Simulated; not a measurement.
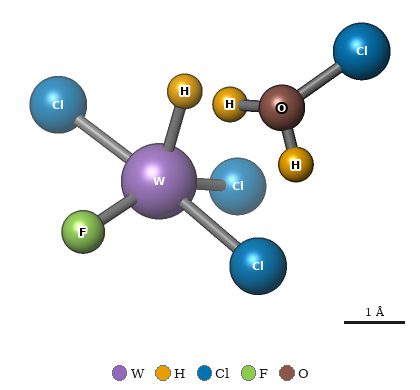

**Figure 1.** The starting structure (ball-and-stick view, seen at a tilt). Sticks mark near contacts.

# Run report: WH₃Cl₄OF, molecular dynamics (part 1 of 3)

System: WH₃Cl₄OF.
Method: RHF/def2-SVP.

It belongs to a series of runs on one base structure; here: dynamics from the highest image of the converged band.

## Input
```yaml
crystal:
  periodic: [false, false, false]
  atoms:
    - { symbol: W, position_ang: [-0.159156, -0.702263, -0.177266] }
    - { symbol: H, position_ang: [-0.461159, 0.649719, 0.914756] }
    - { symbol: Cl, position_ang: [2.324298, -0.349085, -0.329721] }
    - { symbol: Cl, position_ang: [1.339359, 3.363271, 1.015599] }
    - { symbol: Cl, position_ang: [-2.482311, -1.16342, 0.058847] }
    - { symbol: F, position_ang: [0.240812, -2.1798, 0.818316] }
    - { symbol: Cl, position_ang: [-0.398815, 0.156628, -2.27586] }
    - { symbol: O, position_ang: [1.413843, 1.747268, 1.453421] }
    - { symbol: H, position_ang: [2.133424, 1.293245, 0.964357] }
    - { symbol: H, position_ang: [0.456201, 1.100639, 1.105951] }
basis:
  gaussian: { orbitals: def2-SVP }
hamiltonian:
  xc: hf
md:
  timestep: 0.5
  n_steps: 200
  ensemble: nve
  temperature: 100.0
  initial_velocities: maxwell_boltzmann
  seed: 10334
```

Launch command:
```bash
dft run input.yaml --threads 4 --pin off --max-ram 5120MiB --backend cpu --events-out ev --progress --plain --runs-dir out
```

## Log
```
Engine: dft, aarch64-unknown-linux-gnu
Functional definition: HF
  exchange = exact_x
  correlation = 0
1486 factors; integrals over basis functions are off by at most 4.7e-4 eV
mean field evaluation 1: about -56584.0263 eV, gradient 4.8e1 eV
mean field evaluation 2: about -56584.3453 eV, gradient 4.9e1 eV
mean field evaluation 4: about -56591.0321 eV, gradient 4.8e0 eV
mean field evaluation 8: about -56591.2642 eV, gradient 7.6e-1 eV
mean field evaluation 16: about -56591.2753 eV, gradient 2.3e-5 eV
mean field evaluation 32: about -56589.0656 eV, gradient 1.3e0 eV
mean field -56591.27525143 eV, -2079.6910065459 hartree, gradient 2.3e-5 eV, S^2 0.000000; 0 other end points of the search recorded, 0 dependent functions left out
the calculation of the forces begins
reference -56591.27525143 eV, -2079.6910065459 hartree; 51, 51 occupied and 96, 96 virtual orbitals, 1486 factors
md step     0: t =     0.00 fs  T =   100.0 K  F+E_penalty+E_count = -56591.27525143 eV  E_kin = 0.103408 eV  conserved = -56591.17184343 eV  (118 SCF iters)
these checks for a lower state are left out or cut short: starts, cluster_reference, orbital_swaps, neighbouring_geometries, increment
1486 factors; integrals over basis functions are off by at most 4.8e-4 eV
mean field evaluation 64: about -56591.2749 eV, gradient 1.9e-5 eV
mean field -56591.27487210 eV, -2079.6909926057 hartree, gradient 1.9e-5 eV, S^2 0.000000; 0 other end points of the search recorded, 0 dependent functions left out
the calculation of the forces begins
reference -56591.27487210 eV, -2079.6909926057 hartree; 51, 51 occupied and 96, 96 virtual orbitals, 1486 factors
md step     1: t =     0.50 fs  T =    99.6 K  F+E_penalty+E_count = -56591.27487210 eV  E_kin = 0.103035 eV  conserved = -56591.17183695 eV  (78 SCF iters)
[... from here on the SCF iterations and repeated set-up lines of each step are left out, up to the last step ...]
md step     2: t =     1.00 fs  T =    98.4 K  F+E_penalty+E_count = -56591.27358105 eV  E_kin = 0.101762 eV  conserved = -56591.17181955 eV  (78 SCF iters)
md step     3: t =     1.50 fs  T =    96.6 K  F+E_penalty+E_count = -56591.27165518 eV  E_kin = 0.099860 eV  conserved = -56591.17179566 eV  (78 SCF iters)
md step     4: t =     2.00 fs  T =    94.5 K  F+E_penalty+E_count = -56591.26947595 eV  E_kin = 0.097705 eV  conserved = -56591.17177089 eV  (76 SCF iters)
md step     5: t =     2.50 fs  T =    92.5 K  F+E_penalty+E_count = -56591.26744240 eV  E_kin = 0.095693 eV  conserved = -56591.17174937 eV  (75 SCF iters)
md step     6: t =     3.00 fs  T =    91.1 K  F+E_penalty+E_count = -56591.26590181 eV  E_kin = 0.094168 eV  conserved = -56591.17173360 eV  (75 SCF iters)
md step     7: t =     3.50 fs  T =    90.3 K  F+E_penalty+E_count = -56591.26511237 eV  E_kin = 0.093389 eV  conserved = -56591.17172355 eV  (79 SCF iters)
md step     8: t =     4.00 fs  T =    90.4 K  F+E_penalty+E_count = -56591.26524373 eV  E_kin = 0.093526 eV  conserved = -56591.17171752 eV  (76 SCF iters)
md step     9: t =     4.50 fs  T =    91.6 K  F+E_penalty+E_count = -56591.26640490 eV  E_kin = 0.094691 eV  conserved = -56591.17171345 eV  (78 SCF iters)
md step    10: t =     5.00 fs  T =    93.8 K  F+E_penalty+E_count = -56591.26867811 eV  E_kin = 0.096967 eV  conserved = -56591.17171067 eV  (76 SCF iters)
md step    11: t =     5.50 fs  T =    97.1 K  F+E_penalty+E_count = -56591.27213180 eV  E_kin = 0.100420 eV  conserved = -56591.17171148 eV  (78 SCF iters)
md step    12: t =     6.00 fs  T =   101.6 K  F+E_penalty+E_count = -56591.27678962 eV  E_kin = 0.105068 eV  conserved = -56591.17172165 eV  (78 SCF iters)
md step    13: t =     6.50 fs  T =   107.1 K  F+E_penalty+E_count = -56591.28254840 eV  E_kin = 0.110799 eV  conserved = -56591.17174932 eV  (78 SCF iters)
md step    14: t =     7.00 fs  T =   113.4 K  F+E_penalty+E_count = -56591.28906253 eV  E_kin = 0.117260 eV  conserved = -56591.17180253 eV  (79 SCF iters)
md step    15: t =     7.50 fs  T =   119.7 K  F+E_penalty+E_count = -56591.29563663 eV  E_kin = 0.123752 eV  conserved = -56591.17188460 eV  (79 SCF iters)
md step    16: t =     8.00 fs  T =   124.9 K  F+E_penalty+E_count = -56591.30119049 eV  E_kin = 0.129201 eV  conserved = -56591.17198981 eV  (80 SCF iters)
md step    17: t =     8.50 fs  T =   127.9 K  F+E_penalty+E_count = -56591.30436578 eV  E_kin = 0.132267 eV  conserved = -56591.17209830 eV  (80 SCF iters)
md step    18: t =     9.00 fs  T =   127.3 K  F+E_penalty+E_count = -56591.30383981 eV  E_kin = 0.131665 eV  conserved = -56591.17217445 eV  (79 SCF iters)
md step    19: t =     9.50 fs  T =   122.5 K  F+E_penalty+E_count = -56591.29885974 eV  E_kin = 0.126686 eV  conserved = -56591.17217359 eV  (81 SCF iters)
md step    20: t =    10.00 fs  T =   113.9 K  F+E_penalty+E_count = -56591.28988004 eV  E_kin = 0.117817 eV  conserved = -56591.17206296 eV  (79 SCF iters)
md step    21: t =    10.50 fs  T =   103.6 K  F+E_penalty+E_count = -56591.27898041 eV  E_kin = 0.107125 eV  conserved = -56591.17185542 eV  (81 SCF iters)
md step    22: t =    11.00 fs  T =    94.7 K  F+E_penalty+E_count = -56591.26959703 eV  E_kin = 0.097970 eV  conserved = -56591.17162728 eV  (80 SCF iters)
md step    23: t =    11.50 fs  T =    90.7 K  F+E_penalty+E_count = -56591.26532639 eV  E_kin = 0.093832 eV  conserved = -56591.17149445 eV  (80 SCF iters)
md step    24: t =    12.00 fs  T =    93.5 K  F+E_penalty+E_count = -56591.26820923 eV  E_kin = 0.096670 eV  conserved = -56591.17153889 eV  (78 SCF iters)
md step    25: t =    12.50 fs  T =   102.3 K  F+E_penalty+E_count = -56591.27754818 eV  E_kin = 0.105803 eV  conserved = -56591.17174545 eV  (76 SCF iters)
md step    26: t =    13.00 fs  T =   114.2 K  F+E_penalty+E_count = -56591.29014533 eV  E_kin = 0.118134 eV  conserved = -56591.17201116 eV  (79 SCF iters)
md step    27: t =    13.50 fs  T =   125.3 K  F+E_penalty+E_count = -56591.30182948 eV  E_kin = 0.129612 eV  conserved = -56591.17221737 eV  (76 SCF iters)
md step    28: t =    14.00 fs  T =   132.4 K  F+E_penalty+E_count = -56591.30924387 eV  E_kin = 0.136946 eV  conserved = -56591.17229835 eV  (76 SCF iters)
md step    29: t =    14.50 fs  T =   134.1 K  F+E_penalty+E_count = -56591.31089798 eV  E_kin = 0.138643 eV  conserved = -56591.17225519 eV  (109 SCF iters)
md step    30: t =    15.00 fs  T =   130.6 K  F+E_penalty+E_count = -56591.30721868 eV  E_kin = 0.135087 eV  conserved = -56591.17213118 eV  (77 SCF iters)
md step    31: t =    15.50 fs  T =   123.7 K  F+E_penalty+E_count = -56591.29994131 eV  E_kin = 0.127963 eV  conserved = -56591.17197792 eV  (79 SCF iters)
md step    32: t =    16.00 fs  T =   115.6 K  F+E_penalty+E_count = -56591.29133313 eV  E_kin = 0.119498 eV  conserved = -56591.17183526 eV  (78 SCF iters)
md step    33: t =    16.50 fs  T =   108.2 K  F+E_penalty+E_count = -56591.28356590 eV  E_kin = 0.111840 eV  conserved = -56591.17172582 eV  (78 SCF iters)
md step    34: t =    17.00 fs  T =   103.2 K  F+E_penalty+E_count = -56591.27833919 eV  E_kin = 0.106681 eV  conserved = -56591.17165813 eV  (78 SCF iters)
md step    35: t =    17.50 fs  T =   101.6 K  F+E_penalty+E_count = -56591.27672249 eV  E_kin = 0.105091 eV  conserved = -56591.17163152 eV  (79 SCF iters)
md step    36: t =    18.00 fs  T =   104.0 K  F+E_penalty+E_count = -56591.27914090 eV  E_kin = 0.107499 eV  conserved = -56591.17164180 eV  (74 SCF iters)
md step    37: t =    18.50 fs  T =   110.0 K  F+E_penalty+E_count = -56591.28542701 eV  E_kin = 0.113742 eV  conserved = -56591.17168473 eV  (76 SCF iters)
md step    38: t =    19.00 fs  T =   119.1 K  F+E_penalty+E_count = -56591.29488505 eV  E_kin = 0.123127 eV  conserved = -56591.17175785 eV  (74 SCF iters)
md step    39: t =    19.50 fs  T =   130.0 K  F+E_penalty+E_count = -56591.30634081 eV  E_kin = 0.134482 eV  conserved = -56591.17185928 eV  (77 SCF iters)
md step    40: t =    20.00 fs  T =   141.4 K  F+E_penalty+E_count = -56591.31818825 eV  E_kin = 0.146203 eV  conserved = -56591.17198561 eV  (77 SCF iters)
md step    41: t =    20.50 fs  T =   151.2 K  F+E_penalty+E_count = -56591.32847579 eV  E_kin = 0.156350 eV  conserved = -56591.17212553 eV  (75 SCF iters)
md step    42: t =    21.00 fs  T =   157.5 K  F+E_penalty+E_count = -56591.33511623 eV  E_kin = 0.162863 eV  conserved = -56591.17225356 eV  (76 SCF iters)
md step    43: t =    21.50 fs  T =   158.6 K  F+E_penalty+E_count = -56591.33630880 eV  E_kin = 0.163982 eV  conserved = -56591.17232664 eV  (76 SCF iters)
md step    44: t =    22.00 fs  T =   153.7 K  F+E_penalty+E_count = -56591.33120250 eV  E_kin = 0.158909 eV  conserved = -56591.17229322 eV  (73 SCF iters)
md step    45: t =    22.50 fs  T =   143.6 K  F+E_penalty+E_count = -56591.32064274 eV  E_kin = 0.148521 eV  conserved = -56591.17212204 eV  (73 SCF iters)
md step    46: t =    23.00 fs  T =   131.2 K  F+E_penalty+E_count = -56591.30756372 eV  E_kin = 0.135722 eV  conserved = -56591.17184149 eV  (79 SCF iters)
md step    47: t =    23.50 fs  T =   120.8 K  F+E_penalty+E_count = -56591.29645722 eV  E_kin = 0.124898 eV  conserved = -56591.17155956 eV  (79 SCF iters)
md step    48: t =    24.00 fs  T =   116.3 K  F+E_penalty+E_count = -56591.29170646 eV  E_kin = 0.120289 eV  conserved = -56591.17141762 eV  (80 SCF iters)
md step    49: t =    24.50 fs  T =   119.9 K  F+E_penalty+E_count = -56591.29548545 eV  E_kin = 0.123989 eV  conserved = -56591.17149625 eV  (77 SCF iters)
md step    50: t =    25.00 fs  T =   130.4 K  F+E_penalty+E_count = -56591.30658869 eV  E_kin = 0.134837 eV  conserved = -56591.17175168 eV  (76 SCF iters)
md step    51: t =    25.50 fs  T =   144.1 K  F+E_penalty+E_count = -56591.32108018 eV  E_kin = 0.149030 eV  conserved = -56591.17205052 eV  (77 SCF iters)
md step    52: t =    26.00 fs  T =   156.7 K  F+E_penalty+E_count = -56591.33427485 eV  E_kin = 0.162010 eV  conserved = -56591.17226500 eV  (79 SCF iters)
md step    53: t =    26.50 fs  T =   164.7 K  F+E_penalty+E_count = -56591.34268772 eV  E_kin = 0.170348 eV  conserved = -56591.17233926 eV  (78 SCF iters)
md step    54: t =    27.00 fs  T =   167.0 K  F+E_penalty+E_count = -56591.34495526 eV  E_kin = 0.172666 eV  conserved = -56591.17228938 eV  (77 SCF iters)
md step    55: t =    27.50 fs  T =   163.9 K  F+E_penalty+E_count = -56591.34167780 eV  E_kin = 0.169514 eV  conserved = -56591.17216400 eV  (79 SCF iters)
md step    56: t =    28.00 fs  T =   157.3 K  F+E_penalty+E_count = -56591.33471404 eV  E_kin = 0.162703 eV  conserved = -56591.17201121 eV  (79 SCF iters)
md step    57: t =    28.50 fs  T =   149.5 K  F+E_penalty+E_count = -56591.32643361 eV  E_kin = 0.154569 eV  conserved = -56591.17186459 eV  (76 SCF iters)
md step    58: t =    29.00 fs  T =   142.6 K  F+E_penalty+E_count = -56591.31915974 eV  E_kin = 0.147415 eV  conserved = -56591.17174505 eV  (109 SCF iters)
md step    59: t =    29.50 fs  T =   138.4 K  F+E_penalty+E_count = -56591.31480087 eV  E_kin = 0.143133 eV  conserved = -56591.17166801 eV  (78 SCF iters)
md step    60: t =    30.00 fs  T =   138.2 K  F+E_penalty+E_count = -56591.31458148 eV  E_kin = 0.142933 eV  conserved = -56591.17164828 eV  (77 SCF iters)
md step    61: t =    30.50 fs  T =   142.3 K  F+E_penalty+E_count = -56591.31880435 eV  E_kin = 0.147105 eV  conserved = -56591.17169964 eV  (78 SCF iters)
md step    62: t =    31.00 fs  T =   149.7 K  F+E_penalty+E_count = -56591.32665277 eV  E_kin = 0.154824 eV  conserved = -56591.17182840 eV  (79 SCF iters)
md step    63: t =    31.50 fs  T =   158.7 K  F+E_penalty+E_count = -56591.33613479 eV  E_kin = 0.164114 eV  conserved = -56591.17202089 eV  (76 SCF iters)
md step    64: t =    32.00 fs  T =   166.4 K  F+E_penalty+E_count = -56591.34435088 eV  E_kin = 0.172121 eV  conserved = -56591.17223028 eV  (80 SCF iters)
md step    65: t =    32.50 fs  T =   170.1 K  F+E_penalty+E_count = -56591.34826288 eV  E_kin = 0.175888 eV  conserved = -56591.17237450 eV  (77 SCF iters)
md step    66: t =    33.00 fs  T =   167.9 K  F+E_penalty+E_count = -56591.34595920 eV  E_kin = 0.173598 eV  conserved = -56591.17236113 eV  (76 SCF iters)
md step    67: t =    33.50 fs  T =   160.4 K  F+E_penalty+E_count = -56591.33799397 eV  E_kin = 0.165845 eV  conserved = -56591.17214875 eV  (80 SCF iters)
md step    68: t =    34.00 fs  T =   150.9 K  F+E_penalty+E_count = -56591.32788705 eV  E_kin = 0.156075 eV  conserved = -56591.17181246 eV  (74 SCF iters)
md step    69: t =    34.50 fs  T =   144.4 K  F+E_penalty+E_count = -56591.32088257 eV  E_kin = 0.149344 eV  conserved = -56591.17153847 eV  (77 SCF iters)
md step    70: t =    35.00 fs  T =   144.7 K  F+E_penalty+E_count = -56591.32113467 eV  E_kin = 0.149628 eV  conserved = -56591.17150650 eV  (77 SCF iters)
md step    71: t =    35.50 fs  T =   152.2 K  F+E_penalty+E_count = -56591.32907707 eV  E_kin = 0.157337 eV  conserved = -56591.17174035 eV  (77 SCF iters)
md step    72: t =    36.00 fs  T =   163.4 K  F+E_penalty+E_count = -56591.34107803 eV  E_kin = 0.168990 eV  conserved = -56591.17208816 eV  (76 SCF iters)
md step    73: t =    36.50 fs  T =   173.4 K  F+E_penalty+E_count = -56591.35167133 eV  E_kin = 0.179320 eV  conserved = -56591.17235124 eV  (77 SCF iters)
md step    74: t =    37.00 fs  T =   178.1 K  F+E_penalty+E_count = -56591.35654330 eV  E_kin = 0.184123 eV  conserved = -56591.17242063 eV  (76 SCF iters)
md step    75: t =    37.50 fs  T =   176.0 K  F+E_penalty+E_count = -56591.35427132 eV  E_kin = 0.181962 eV  conserved = -56591.17230895 eV  (75 SCF iters)
md step    76: t =    38.00 fs  T =   168.4 K  F+E_penalty+E_count = -56591.34626528 eV  E_kin = 0.174170 eV  conserved = -56591.17209576 eV  (76 SCF iters)
md step    77: t =    38.50 fs  T =   158.4 K  F+E_penalty+E_count = -56591.33563550 eV  E_kin = 0.163771 eV  conserved = -56591.17186409 eV  (80 SCF iters)
md step    78: t =    39.00 fs  T =   149.2 K  F+E_penalty+E_count = -56591.32591461 eV  E_kin = 0.154244 eV  conserved = -56591.17167080 eV  (80 SCF iters)
md step    79: t =    39.50 fs  T =   143.7 K  F+E_penalty+E_count = -56591.32012450 eV  E_kin = 0.148579 eV  conserved = -56591.17154588 eV  (79 SCF iters)
md step    80: t =    40.00 fs  T =   143.8 K  F+E_penalty+E_count = -56591.32024693 eV  E_kin = 0.148744 eV  conserved = -56591.17150311 eV  (79 SCF iters)
md step    81: t =    40.50 fs  T =   150.3 K  F+E_penalty+E_count = -56591.32696032 eV  E_kin = 0.155410 eV  conserved = -56591.17155021 eV  (77 SCF iters)
md step    82: t =    41.00 fs  T =   162.3 K  F+E_penalty+E_count = -56591.33950509 eV  E_kin = 0.167813 eV  conserved = -56591.17169161 eV  (78 SCF iters)
md step    83: t =    41.50 fs  T =   177.7 K  F+E_penalty+E_count = -56591.35564048 eV  E_kin = 0.183719 eV  conserved = -56591.17192194 eV  (80 SCF iters)
md step    84: t =    42.00 fs  T =   193.0 K  F+E_penalty+E_count = -56591.37179315 eV  E_kin = 0.199583 eV  conserved = -56591.17221010 eV  (79 SCF iters)
md step    85: t =    42.50 fs  T =   204.2 K  F+E_penalty+E_count = -56591.38362484 eV  E_kin = 0.211143 eV  conserved = -56591.17248170 eV  (78 SCF iters)
md step    86: t =    43.00 fs  T =   207.6 K  F+E_penalty+E_count = -56591.38725133 eV  E_kin = 0.214634 eV  conserved = -56591.17261759 eV  (79 SCF iters)
md step    87: t =    43.50 fs  T =   201.7 K  F+E_penalty+E_count = -56591.38105715 eV  E_kin = 0.208556 eV  conserved = -56591.17250101 eV  (112 SCF iters)
md step    88: t =    44.00 fs  T =   188.8 K  F+E_penalty+E_count = -56591.36734280 eV  E_kin = 0.195225 eV  conserved = -56591.17211787 eV  (78 SCF iters)
md step    89: t =    44.50 fs  T =   174.7 K  F+E_penalty+E_count = -56591.35233008 eV  E_kin = 0.180690 eV  conserved = -56591.17164043 eV  (76 SCF iters)
md step    90: t =    45.00 fs  T =   166.4 K  F+E_penalty+E_count = -56591.34343552 eV  E_kin = 0.172072 eV  conserved = -56591.17136357 eV  (77 SCF iters)
```

Run time: a run of the calculation behind this (10 atoms in its input) took 8.6 min of wall time on 4 threads of Arm Neoverse V2, with a peak memory of 0.51 GiB. The host was shared, and the program was a development build.
